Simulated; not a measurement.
# AlClFH4OP: what the fields show

Input file:

```
crystal:
  periodic: [false, false, false]
  atoms:
    - { symbol: Al, position_ang: [-0.052066, -0.47072, -0.302961] }
    - { symbol: F, position_ang: [-0.168556, -0.560207, 1.377622] }
    - { symbol: O, position_ang: [1.44548, -0.607167, -1.10479] }
    - { symbol: H, position_ang: [2.29653, -0.679956, -0.640807] }
    - { symbol: Cl, position_ang: [-1.822824, -0.425977, -1.431844] }
    - { symbol: P, position_ang: [-0.489597, 2.683137, 1.092953] }
    - { symbol: H, position_ang: [-1.775105, 3.121128, 1.567027] }
    - { symbol: H, position_ang: [0.261044, 3.461135, 2.041501] }
    - { symbol: H, position_ang: [-0.480407, 1.487025, 1.874999] }
basis:
  gaussian: { orbitals: def2-SVP }
hamiltonian:
  xc: blyp
relax:
  f_tol: 0.03
  max_steps: 50
output:
  orbitals: {}
```

Command:

```sh
dft run input.yaml --threads 2 --pin off --max-ram 3072MiB --backend cpu --events-out ev --progress --plain --runs-dir out
```

The fields are those of the run's last geometry, not of the input's.

Theory: RKS BLYP/def2-SVP.

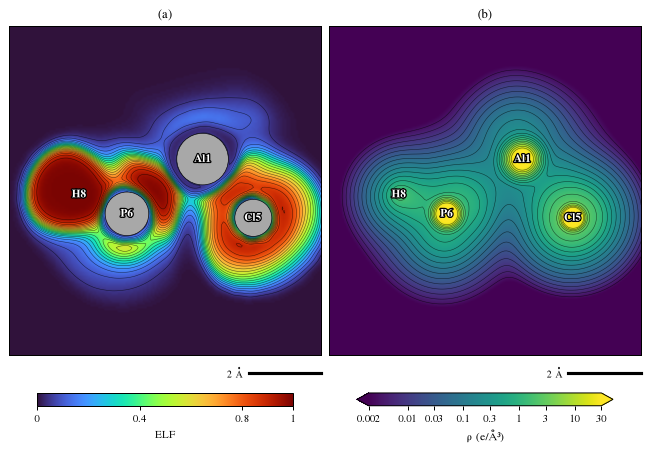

Figure 1. (a) electron localisation function; (b) total electron density on the plane of atoms Al1, P6 and H8. Grey discs cover the atomic cores in the ELF map.

### Read the bonding off the picture.

- Atoms in the plane: Al, Cl, P and H.
- Al–Cl (2.14 Å): ρ is about 0.66 e/Å³ halfway; the ELF peaks at about 0.90 in the valence shell of Cl, 0.9 Å from its nucleus, and is about 0.80 at the midpoint.
- Al–P (2.57 Å): the density is about 0.36 e/Å³ at the midpoint, with its minimum of 0.23 e/Å³ about 0.9 Å from Al; the ELF peaks at about 1 between the atoms: localised, covalent bonding.
- P–H (1.43 Å): the density is about 1.1 e/Å³ at the midpoint; the ELF climbs to about 1 towards the hydrogen, as it does in any bond to H.
- The ELF also peaks beside Cl5, away from the bonds: lone-pair regions.

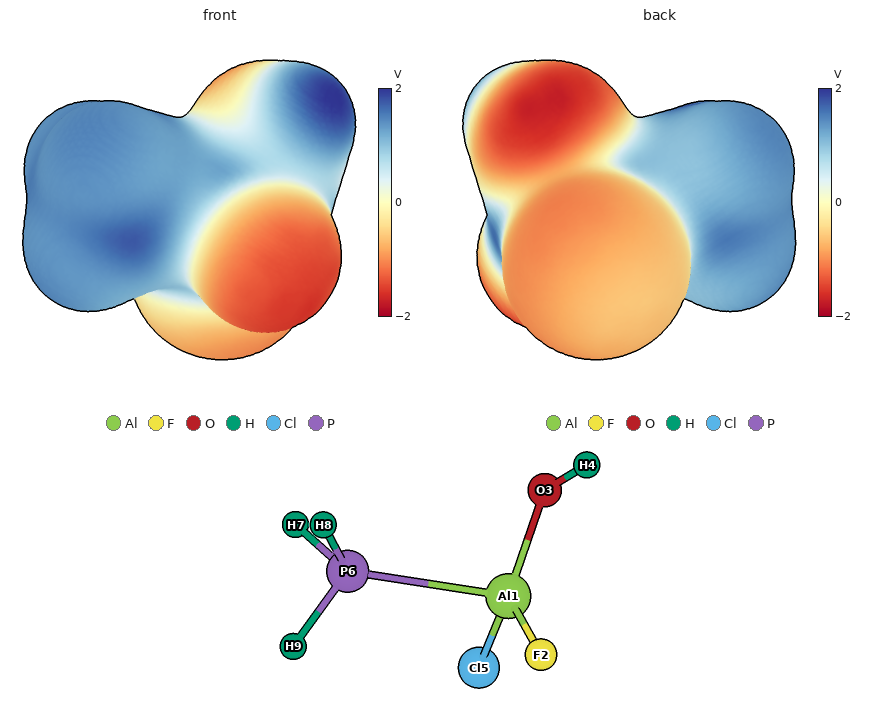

Figure 2. The electrostatic potential painted on the density surface at 0.002 e/bohr³, seen from the front and from behind; red is negative and blue positive. The bare structure is drawn below in the same view.

### Where is the surface potential most negative and most positive?

The most negative region (about −1.7 V) lies over O3, the most positive (about +1.9 V) over H4. O3 is a likely acceptor of a hydrogen bond.

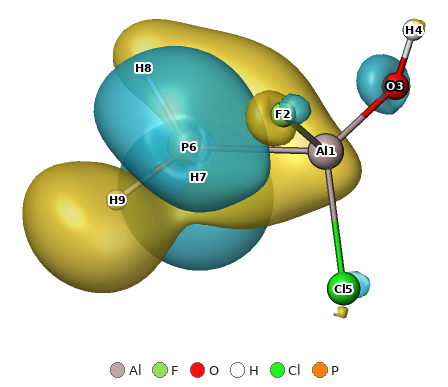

Figure 3. One frontier orbital at ±0.08 Å⁻³ᐟ² (yellow and cyan are the two phases), seen at a tilt.

### Which orbital is it: HOMO or LUMO?

The LUMO, at −0.98 eV. Its weight (Hirshfeld) is mainly on P6 (about 50 %), H7 (about 20 %) and H9 (about 15 %).

A run of the BLYP/def2-SVP relaxation behind this (9 atoms in its input) took 52 s of wall time on 2 threads of Arm Neoverse V2, with a peak memory of 0.18 GiB. The host was shared, and the program was a development build.
